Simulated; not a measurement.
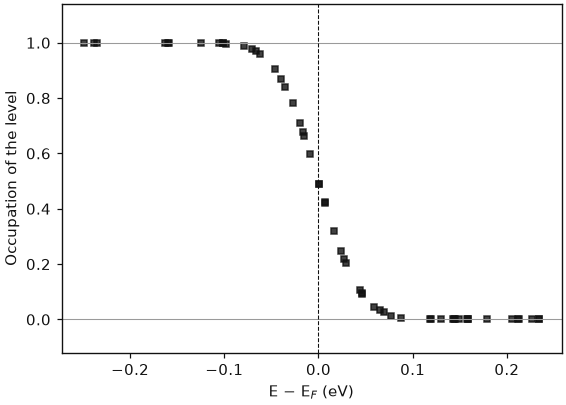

Occupations of the one-electron levels of the k mesh against their energy, from a run on CmGe$_{2}$, space group P6/mmm, 3 atoms in the cell, with the program.

Which smearing scheme was used (Fermi-Dirac, Gaussian, Methfessel-Paxton or cold), and about what width?

Answer. Gaussian smearing with a width of 0.05 eV. The occupations stay between 0 and 1 and die off fast, as an error function; the slope at the Fermi level is 1/(√π × width).

Time and hardware: the run behind this (3 atoms in its input) took 13 s of wall time on 4 threads (processor not recorded). The program was a development build.
